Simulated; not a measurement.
**C₃H₆N₂O with the probe F-: a probe moved round a molecule**

How does the energy of C₃H₆N₂O (SMILES NC1(CO)C=N1) with the probe F- change over two coordinates at once? A grid of runs gives the map.

The runs use an electronic-structure code; RHF/def2-SVPD.

## 1. The starting structure

SMILES `NC1(CO)C=N1`, 12 atoms, charge 0, spin multiplicity 1.

Atoms are counted from 1 here; the program's logs count them from 0.

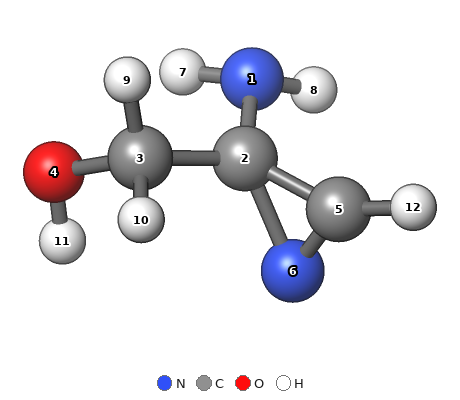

Start geometry, drawn with nitrogen blue, carbon grey, oxygen red, hydrogen white; atoms are numbered from 1 in the order of the file.

Geometry (Å):

```xyz
12
C3H6N2O
N    -0.1930    1.2494    0.8580
C     0.1132    0.3341   -0.1830
C     0.5093   -1.0360    0.3261
O    -0.5239   -1.6123    1.1263
C     0.4205    0.7972   -1.5219
N    -0.7702    0.3469   -1.4876
H    -0.7315    0.8033    1.6069
H    -0.6714    2.0908    0.5323
H     1.3917   -0.9528    0.9900
H     0.7702   -1.6873   -0.5340
H    -1.3096   -1.7152    0.5600
H     1.0718    1.3267   -2.2390
```

This geometry comes from a loose relaxation at PBE in a small basis, which is not shown.

## 2. Relaxing the molecule

Input file input.yaml:

```yaml
crystal:
  periodic: [false, false, false]
  atoms:
    - { symbol: "N", position_ang: [-0.193015, 1.249446, 0.857963] }
    - { symbol: C, position_ang: [0.113209, 0.334075, -0.183034] }
    - { symbol: C, position_ang: [0.509313, -1.035963, 0.326071] }
    - { symbol: O, position_ang: [-0.52393, -1.612294, 1.126337] }
    - { symbol: C, position_ang: [0.420479, 0.797193, -1.521911] }
    - { symbol: "N", position_ang: [-0.770218, 0.346859, -1.487637] }
    - { symbol: H, position_ang: [-0.731472, 0.803262, 1.606905] }
    - { symbol: H, position_ang: [-0.67145, 2.090841, 0.532345] }
    - { symbol: H, position_ang: [1.391675, -0.9528, 0.990046] }
    - { symbol: H, position_ang: [0.77019, -1.687289, -0.534031] }
    - { symbol: H, position_ang: [-1.309634, -1.71522, 0.560008] }
    - { symbol: H, position_ang: [1.071754, 1.326691, -2.238963] }
basis:
  gaussian: { orbitals: def2-SVPD }
hamiltonian:
  xc: hf
output:
  forces: true
relax:
  f_tol: 0.003
  max_steps: 120
```

Run with:

```sh
$ dft run input.yaml --threads 1 --pin off --max-ram 2560MiB --backend cpu --events-out ev --progress --plain --runs-dir out
```

The program printed:

```text
Warning: RAYON_NUM_THREADS=1 ignored (pool sized by the plan → 1); use --threads N
The last accepted step is kept in <dir> (removed where the run ends without a failure and the disk answers)
Engine: dft, aarch64-unknown-linux-gnu
Functional definition: HF
  exchange = exact_x
  correlation = 0
1865 factors; integrals over basis functions are off by at most 3.3e-4 eV
mean field evaluation 1: about -8174.2505 eV, gradient 4.1e1 eV
mean field evaluation 2: about -8174.3983 eV, gradient 4.1e1 eV
mean field evaluation 4: about -8178.4424 eV, gradient 5.2e0 eV
mean field evaluation 8: about -8178.5265 eV, gradient 4.5e-1 eV
mean field -8178.52772005 eV, -300.5553501067 hartree, gradient 2.4e-5 eV, S^2 0.000000; 0 other end points of the search recorded, 0 dependent functions left out
the calculation of the forces begins
reference -8178.52772005 eV, -300.5553501067 hartree; 23, 23 occupied and 148, 148 virtual orbitals, 1865 factors
relax step   1: F+E_penalty+E_count = -8178.52772005 eV  Δ(F+E_penalty+E_count) = +0.000e0 eV  max|allowed force component| = 3.509e0 eV/Å  Δτ_max = 0.0000 Å  (42 SCF iters, accepted)
these checks for a lower state are left out or cut short: starts, cluster_reference, orbital_swaps, neighbouring_geometries, increment
1865 factors; integrals over basis functions are off by at most 3.2e-4 eV
mean field evaluation 16: about -8178.7106 eV, gradient 6.9e-1 eV
mean field -8178.71164269 eV, -300.5621091390 hartree, gradient 3.9e-5 eV, S^2 0.000000; 0 other end points of the search recorded, 0 dependent functions left out
the calculation of the forces begins
reference -8178.71164269 eV, -300.5621091390 hartree; 23, 23 occupied and 148, 148 virtual orbitals, 1865 factors
relax step   2: F+E_penalty+E_count = -8178.71164269 eV  Δ(F+E_penalty+E_count) = -1.839e-1 eV  max|allowed force component| = 8.764e-1 eV/Å  Δτ_max = 0.0418 Å  (40 SCF iters, accepted)
these checks for a lower state are left out or cut short: starts, cluster_reference, orbital_swaps, neighbouring_geometries, increment
1865 factors; integrals over basis functions are off by at most 3.2e-4 eV
mean field -8178.73770118 eV, -300.5630667708 hartree, gradient 4.4e-5 eV, S^2 0.000000; 0 other end points of the search recorded, 0 dependent functions left out
the calculation of the forces begins
reference -8178.73770118 eV, -300.5630667708 hartree; 23, 23 occupied and 148, 148 virtual orbitals, 1865 factors
relax step   3: F+E_penalty+E_count = -8178.73770118 eV  Δ(F+E_penalty+E_count) = -2.606e-2 eV  max|allowed force component| = 3.385e-1 eV/Å  Δτ_max = 0.0275 Å  (37 SCF iters, accepted)
these checks for a lower state are left out or cut short: starts, cluster_reference, orbital_swaps, neighbouring_geometries, increment
1865 factors; integrals over basis functions are off by at most 3.2e-4 eV
mean field evaluation 32: about -8178.7432 eV, gradient 4.2e-3 eV
mean field -8178.74315686 eV, -300.5632672633 hartree, gradient 4.4e-5 eV, S^2 0.000000; 0 other end points of the search recorded, 0 dependent functions left out
the calculation of the forces begins
reference -8178.74315686 eV, -300.5632672633 hartree; 23, 23 occupied and 148, 148 virtual orbitals, 1865 factors
relax step   4: F+E_penalty+E_count = -8178.74315686 eV  Δ(F+E_penalty+E_count) = -5.456e-3 eV  max|allowed force component| = 1.579e-1 eV/Å  Δτ_max = 0.0188 Å  (38 SCF iters, accepted)
these checks for a lower state are left out or cut short: starts, cluster_reference, orbital_swaps, neighbouring_geometries, increment
1865 factors; integrals over basis functions are off by at most 3.3e-4 eV
mean field -8178.74430317 eV, -300.5633093896 hartree, gradient 4.2e-5 eV, S^2 0.000000; 0 other end points of the search recorded, 0 dependent functions left out
the calculation of the forces begins
reference -8178.74430317 eV, -300.5633093896 hartree; 23, 23 occupied and 148, 148 virtual orbitals, 1865 factors
relax step   5: F+E_penalty+E_count = -8178.74430317 eV  Δ(F+E_penalty+E_count) = -1.146e-3 eV  max|allowed force component| = 6.099e-2 eV/Å  Δτ_max = 0.0154 Å  (38 SCF iters, accepted)
these checks for a lower state are left out or cut short: starts, cluster_reference, orbital_swaps, neighbouring_geometries, increment
1865 factors; integrals over basis functions are off by at most 3.3e-4 eV
mean field -8178.74437935 eV, -300.5633121889 hartree, gradient 1.0e-5 eV, S^2 0.000000; 0 other end points of the search recorded, 0 dependent functions left out
the calculation of the forces begins
reference -8178.74437935 eV, -300.5633121889 hartree; 23, 23 occupied and 148, 148 virtual orbitals, 1865 factors
relax step   6: F+E_penalty+E_count = -8178.74437935 eV  Δ(F+E_penalty+E_count) = -7.617e-5 eV  max|allowed force component| = 5.415e-2 eV/Å  Δτ_max = 0.0078 Å  (31 SCF iters, accepted)
these checks for a lower state are left out or cut short: starts, cluster_reference, orbital_swaps, neighbouring_geometries, increment
1865 factors; integrals over basis functions are off by at most 3.2e-4 eV
mean field -8178.74454049 eV, -300.5633181110 hartree, gradient 2.4e-5 eV, S^2 0.000000; 0 other end points of the search recorded, 0 dependent functions left out
the calculation of the forces begins
reference -8178.74454049 eV, -300.5633181110 hartree; 23, 23 occupied and 148, 148 virtual orbitals, 1865 factors
relax step   7: F+E_penalty+E_count = -8178.74454049 eV  Δ(F+E_penalty+E_count) = -1.611e-4 eV  max|allowed force component| = 1.228e-2 eV/Å  Δτ_max = 0.0048 Å  (31 SCF iters, accepted)
these checks for a lower state are left out or cut short: starts, cluster_reference, orbital_swaps, neighbouring_geometries, increment
1865 factors; integrals over basis functions are off by at most 3.2e-4 eV
mean field -8178.74454075 eV, -300.5633181203 hartree, gradient 2.6e-5 eV, S^2 0.000000; 0 other end points of the search recorded, 0 dependent functions left out
the calculation of the forces begins
reference -8178.74454075 eV, -300.5633181203 hartree; 23, 23 occupied and 148, 148 virtual orbitals, 1865 factors
relax step   8: F+E_penalty+E_count = -8178.74454075 eV  Δ(F+E_penalty+E_count) = -2.519e-7 eV  max|allowed force component| = 2.487e-2 eV/Å  Δτ_max = 0.0064 Å  (31 SCF iters, accepted)
these checks for a lower state are left out or cut short: starts, cluster_reference, orbital_swaps, neighbouring_geometries, increment
1865 factors; integrals over basis functions are off by at most 3.2e-4 eV
mean field evaluation 64: about -8178.7446 eV, gradient 1.4e-5 eV
mean field -8178.74458630 eV, -300.5633197944 hartree, gradient 1.5e-5 eV, S^2 0.000000; 0 other end points of the search recorded, 0 dependent functions left out
the calculation of the forces begins
reference -8178.74458630 eV, -300.5633197944 hartree; 23, 23 occupied and 148, 148 virtual orbitals, 1865 factors
relax step   9: F+E_penalty+E_count = -8178.74458630 eV  Δ(F+E_penalty+E_count) = -4.555e-5 eV  max|allowed force component| = 1.038e-2 eV/Å  Δτ_max = 0.0020 Å  (31 SCF iters, accepted)
these checks for a lower state are left out or cut short: starts, cluster_reference, orbital_swaps, neighbouring_geometries, increment
1865 factors; integrals over basis functions are off by at most 3.2e-4 eV
mean field -8178.74459207 eV, -300.5633200065 hartree, gradient 1.6e-5 eV, S^2 0.000000; 0 other end points of the search recorded, 0 dependent functions left out
the calculation of the forces begins
reference -8178.74459207 eV, -300.5633200065 hartree; 23, 23 occupied and 148, 148 virtual orbitals, 1865 factors
relax step  10: F+E_penalty+E_count = -8178.74459207 eV  Δ(F+E_penalty+E_count) = -5.773e-6 eV  max|allowed force component| = 6.197e-3 eV/Å  Δτ_max = 0.0011 Å  (29 SCF iters, accepted)
these checks for a lower state are left out or cut short: starts, cluster_reference, orbital_swaps, neighbouring_geometries, increment
1865 factors; integrals over basis functions are off by at most 3.2e-4 eV
mean field -8178.74459336 eV, -300.5633200538 hartree, gradient 6.2e-5 eV, S^2 0.000000; 0 other end points of the search recorded, 0 dependent functions left out
the calculation of the forces begins
reference -8178.74459336 eV, -300.5633200538 hartree; 23, 23 occupied and 148, 148 virtual orbitals, 1865 factors
relax step  11: F+E_penalty+E_count = -8178.74459336 eV  Δ(F+E_penalty+E_count) = -1.287e-6 eV  max|allowed force component| = 1.336e-3 eV/Å  Δτ_max = 0.0007 Å  (26 SCF iters, accepted)
1865 factors; integrals over basis functions are off by at most 3.2e-4 eV
mean field -8178.74459336 eV, -300.5633200538 hartree, gradient 6.2e-5 eV, S^2 0.000000; 1 other end points of the search recorded, 0 dependent functions left out
the calculation of the forces begins
reference -8178.74459336 eV, -300.5633200538 hartree; 23, 23 occupied and 148, 148 virtual orbitals, 1865 factors
Total energy: -8178.74459336 eV, -300.5633200538 hartree
Atom 0 at    -0.195667     1.253300     0.859797 Å, force    -0.001336     0.000150    -0.000205 eV/Å
Atom 1 at     0.086461     0.338522    -0.190970 Å, force     0.000344     0.000140    -0.000723 eV/Å
Atom 2 at     0.493082    -1.026762     0.318604 Å, force    -0.001070    -0.000757     0.001027 eV/Å
Atom 3 at    -0.514874    -1.606422     1.096574 Å, force     0.000519     0.000326    -0.000826 eV/Å
Atom 4 at     0.420918     0.798848    -1.507571 Å, force    -0.000692     0.000080    -0.000054 eV/Å
Atom 5 at    -0.738970     0.377692    -1.435059 Å, force     0.000965    -0.000077     0.000179 eV/Å
Atom 6 at    -0.748648     0.832632     1.581520 Å, force     0.000511     0.000028     0.000235 eV/Å
Atom 7 at    -0.639207     2.090899     0.540192 Å, force     0.000417     0.000094     0.000347 eV/Å
Atom 8 at     1.365530    -0.932947     0.961950 Å, force     0.000199     0.000201    -0.000031 eV/Å
Atom 9 at     0.752396    -1.667519    -0.524899 Å, force     0.000099    -0.000043    -0.000341 eV/Å
Atom 10 at    -1.272851    -1.789213     0.564903 Å, force    -0.000096    -0.000117     0.000426 eV/Å
Atom 11 at     1.068731     1.275770    -2.230943 Å, force     0.000139    -0.000024    -0.000034 eV/Å
Dipole moment:     0.181977     0.159871    -0.264548 e Å
```

Run time: 1.7 min. Hardware: 1 thread of Arm Neoverse V2, shared host; peak memory 0.5 GiB.

Step by step:

```tsv
step	energy from step 1 (eV)	largest force component (eV/Å)
1	0.0000	3.5089
2	-0.1839	0.8764
3	-0.2100	0.3385
4	-0.2154	0.1579
5	-0.2166	0.0610
6	-0.2167	0.0541
7	-0.2168	0.0123
8	-0.2168	0.0249
9	-0.2169	0.0104
10	-0.2169	0.0062
11	-0.2169	0.0013
```

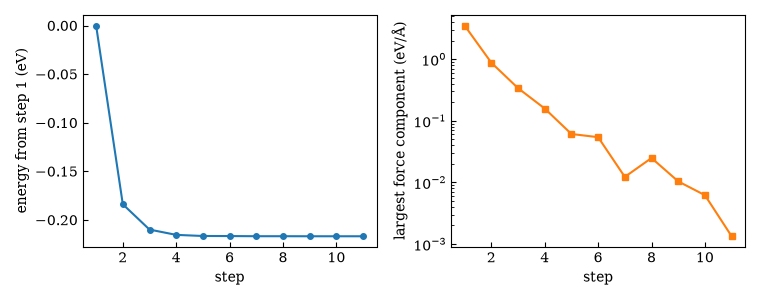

Energy and force, step by step.

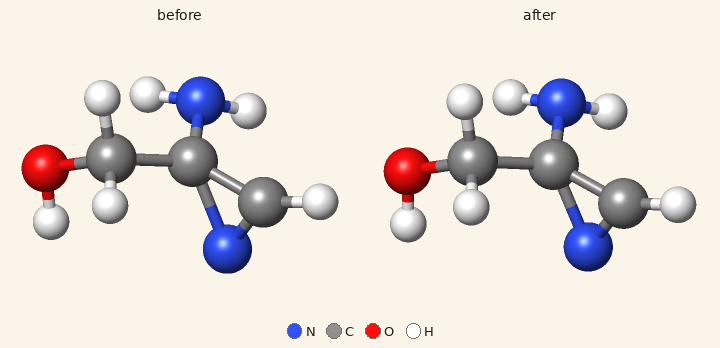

Before and after, at one scale.

Close pairs (by a distance rule), those that changed most:

```tsv
bond	before (Å)	after (Å)	change (Å)
C2–N6	1.576	1.494	-0.082
C5–N6	1.273	1.236	-0.037
O4–H11	0.974	0.944	-0.030
C3–O4	1.428	1.399	-0.029
N1–H7	1.025	1.002	-0.023
C5–H12	1.104	1.082	-0.022
N1–H8	1.021	1.000	-0.021
C3–H10	1.110	1.091	-0.019
```

## 3. Reference: F− by itself, as typed

Input file input.yaml:

```yaml
crystal:
  periodic: [false, false, false]
  atoms:
    - { symbol: F, position_ang: [0.0, 0.0, 0.0] }
total_charge: -1
basis:
  gaussian: { orbitals: def2-SVPD }
hamiltonian:
  xc: hf
```

Run with:

```sh
$ dft run input.yaml --threads 1 --pin off --max-ram 2560MiB --backend cpu --events-out ev --progress --plain --runs-dir out
```

The program printed:

```text
Warning: RAYON_NUM_THREADS=1 ignored (pool sized by the plan → 1); use --threads N
[... 4 set-up lines as earlier in the session ...]
184 factors; their error is unknown
mean field evaluation 1: about -2700.6682 eV, gradient 3.9e1 eV
mean field evaluation 2: about -2701.6895 eV, gradient 3.1e1 eV
mean field evaluation 4: about -2703.0516 eV, gradient 1.2e-1 eV
mean field evaluation 8: about -2703.1861 eV, gradient 1.5e-4 eV
mean field -2703.18607270 eV, -99.3402558863 hartree, gradient 3.6e-6 eV, S^2 0.000000; 0 other end points of the search recorded, 0 dependent functions left out
reference -2703.18607270 eV, -99.3402558863 hartree; 5, 5 occupied and 18, 18 virtual orbitals, 184 factors
Total energy: -2703.18607270 eV, -99.3402558863 hartree
```

Wall time 0.05 s (1 thread of Arm Neoverse V2, shared host); peak memory 0.056 GiB.

## 4. Setting up the map

The probe is moved over a plane parallel to the molecule's main plane, 4.25 Å above it (x and y are the axes of that plane, centred on the molecule).

- x of the probe's F atom: 13 values from −3.84 to 3.84 Å
- y of the probe's F atom: 11 values from −3.20 to 3.20 Å

Nothing else is relaxed (molecule and probe rigid). Energies count from molecule and probe far apart, each relaxed in its own basis (no counterpoise correction). Points are written as (first, second).

The probe F- moves over a plane: parallel to the molecule's main plane, 4.25 Å above it. The molecule is turned into the frame of its main axes, as the inputs below show.

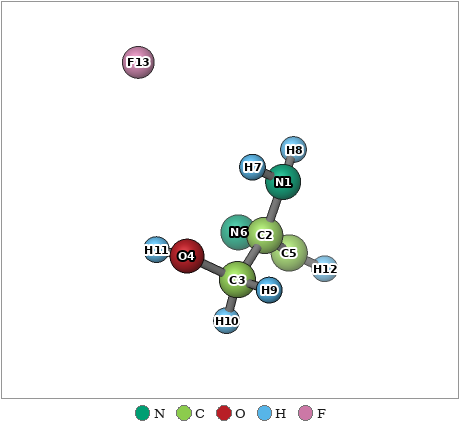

The geometry at (−0.64 Å, −1.92 Å).

Below, 3 of the grid's runs; all are launched alike.

## 5. Point (−0.64 Å, −1.92 Å)

Input file input.yaml:

```yaml
crystal:
  periodic: [false, false, false]
  atoms:
    - { symbol: "N", position_ang: [0.129295, -1.583889, 0.098908] }
    - { symbol: C, position_ang: [0.259727, -0.191416, -0.15512] }
    - { symbol: C, position_ang: [-1.039522, 0.444064, -0.599103] }
    - { symbol: O, position_ang: [-2.038171, 0.304032, 0.370592] }
    - { symbol: C, position_ang: [1.537907, 0.397049, -0.432909] }
    - { symbol: "N", position_ang: [1.150763, 0.63016, 0.717633] }
    - { symbol: H, position_ang: [-0.701821, -1.79159, 0.618273] }
    - { symbol: H, position_ang: [0.924271, -1.972184, 0.565477] }
    - { symbol: H, position_ang: [-1.404725, -0.055345, -1.494134] }
    - { symbol: H, position_ang: [-0.868636, 1.495091, -0.834583] }
    - { symbol: H, position_ang: [-1.810805, 0.791866, 1.145794] }
    - { symbol: H, position_ang: [2.41275, 0.56702, -1.046213] }
    - { symbol: F, position_ang: [-0.64, -1.92, 4.25] }
total_charge: -1
basis:
  gaussian: { orbitals: def2-SVPD }
hamiltonian:
  xc: hf
output:
  forces: true
```

Run with:

```sh
$ dft run input.yaml --threads 1 --pin off --max-ram 2560MiB --backend cpu --events-out ev --progress --plain --runs-dir out
```

The program printed:

```text
Warning: RAYON_NUM_THREADS=1 ignored (pool sized by the plan → 1); use --threads N
[... 4 set-up lines as earlier in the session ...]
1911 factors; integrals over basis functions are off by at most 9.6e-4 eV
mean field evaluation 1: about -10876.6380 eV, gradient 4.7e1 eV
mean field evaluation 2: about -10876.7471 eV, gradient 4.7e1 eV
mean field evaluation 4: about -10881.9517 eV, gradient 4.9e0 eV
mean field evaluation 8: about -10882.0345 eV, gradient 4.3e-1 eV
mean field -10882.03549746 eV, -399.9074284229 hartree, gradient 2.9e-5 eV, S^2 0.000000; 0 other end points of the search recorded, 0 dependent functions left out
the calculation of the forces begins
reference -10882.03549746 eV, -399.9074284229 hartree; 28, 28 occupied and 166, 166 virtual orbitals, 1911 factors
Total energy: -10882.03549746 eV, -399.9074284229 hartree
Atom 0 at     0.129295    -1.583889     0.098908 Å, force    -0.006490     0.160816    -0.408820 eV/Å
Atom 1 at     0.259727    -0.191416    -0.155120 Å, force    -0.012918    -0.350690     0.143752 eV/Å
Atom 2 at    -1.039522     0.444064    -0.599103 Å, force    -0.101713    -0.046467     0.272454 eV/Å
Atom 3 at    -2.038171     0.304032     0.370592 Å, force    -0.003244     0.195427    -0.369822 eV/Å
Atom 4 at     1.537907     0.397049    -0.432909 Å, force    -0.058122     0.005380    -0.046024 eV/Å
Atom 5 at     1.150763     0.630160     0.717633 Å, force     0.077569     0.170947    -0.107404 eV/Å
Atom 6 at    -0.701821    -1.791590     0.618273 Å, force     0.082432    -0.000475     0.274264 eV/Å
Atom 7 at     0.924271    -1.972184     0.565477 Å, force    -0.113968     0.052470     0.189540 eV/Å
Atom 8 at    -1.404725    -0.055345    -1.494134 Å, force     0.004491    -0.026691    -0.033868 eV/Å
Atom 9 at    -0.868636     1.495091    -0.834583 Å, force     0.023947     0.061868    -0.023715 eV/Å
Atom 10 at    -1.810805     0.791866     1.145794 Å, force     0.061845    -0.207284     0.192759 eV/Å
Atom 11 at     2.412750     0.567020    -1.046213 Å, force     0.054104    -0.000818     0.021824 eV/Å
Atom 12 at    -0.640000    -1.920000     4.250000 Å, force    -0.007933    -0.014481    -0.104940 eV/Å
Dipole moment:     0.705473     1.549670    -3.470841 e Å
```

Wall time 10 s (1 thread of Arm Neoverse V2, shared host); peak memory 0.54 GiB.

On the map this point reads −10.1 kJ/mol.

## 6. Point (1.92 Å, 2.56 Å)

input.yaml, as its differences from that of step 5:

```diff
@@ -15,3 +15,3 @@
     - { symbol: H, position_ang: [2.41275, 0.56702, -1.046213] }
-    - { symbol: F, position_ang: [-0.64, -1.92, 4.25] }
+    - { symbol: F, position_ang: [1.92, 2.56, 4.25] }
 total_charge: -1
```

Run with:

```sh
$ dft run input.yaml --threads 1 --pin off --max-ram 2560MiB --backend cpu --events-out ev --progress --plain --runs-dir out
```

The program printed:

```text
Warning: RAYON_NUM_THREADS=1 ignored (pool sized by the plan → 1); use --threads N
[... 4 set-up lines as earlier in the session ...]
1911 factors; integrals over basis functions are off by at most 9.6e-4 eV
mean field evaluation 1: about -10876.3421 eV, gradient 4.7e1 eV
mean field evaluation 2: about -10876.4516 eV, gradient 4.7e1 eV
mean field evaluation 4: about -10881.6933 eV, gradient 4.8e0 eV
mean field evaluation 8: about -10881.7753 eV, gradient 4.2e-1 eV
mean field -10881.77636020 eV, -399.8979053045 hartree, gradient 3.0e-5 eV, S^2 0.000000; 0 other end points of the search recorded, 0 dependent functions left out
the calculation of the forces begins
reference -10881.77636020 eV, -399.8979053045 hartree; 28, 28 occupied and 166, 166 virtual orbitals, 1911 factors
Total energy: -10881.77636020 eV, -399.8979053045 hartree
Atom 0 at     0.129295    -1.583889     0.098908 Å, force    -0.106586    -0.284216    -0.118144 eV/Å
Atom 1 at     0.259727    -0.191416    -0.155120 Å, force     0.158164     0.286253    -0.015716 eV/Å
Atom 2 at    -1.039522     0.444064    -0.599103 Å, force     0.060453    -0.026724     0.097837 eV/Å
Atom 3 at    -2.038171     0.304032     0.370592 Å, force    -0.140653    -0.019883    -0.092720 eV/Å
Atom 4 at     1.537907     0.397049    -0.432909 Å, force    -0.029024     0.052733     0.135858 eV/Å
Atom 5 at     1.150763     0.630160     0.717633 Å, force    -0.071318    -0.199303    -0.306568 eV/Å
Atom 6 at    -0.701821    -1.791590     0.618273 Å, force     0.047698     0.043854     0.070240 eV/Å
Atom 7 at     0.924271    -1.972184     0.565477 Å, force    -0.010345     0.080795     0.064978 eV/Å
Atom 8 at    -1.404725    -0.055345    -1.494134 Å, force    -0.035740    -0.024341    -0.037767 eV/Å
Atom 9 at    -0.868636     1.495091    -0.834583 Å, force     0.015871    -0.003082     0.022243 eV/Å
Atom 10 at    -1.810805     0.791866     1.145794 Å, force     0.104630     0.032110     0.088591 eV/Å
Atom 11 at     2.412750     0.567020    -1.046213 Å, force     0.011000     0.012860     0.018905 eV/Å
Atom 12 at     1.920000     2.560000     4.250000 Å, force    -0.004151     0.048944     0.072261 eV/Å
Dipole moment:    -1.295551    -1.982124    -3.533153 e Å
```

It took 9.8 s on 1 thread of Arm Neoverse V2, shared host; peak memory 0.54 GiB.

Energy on the map's scale: 14.9 kJ/mol.

[end of part 1 of 2]
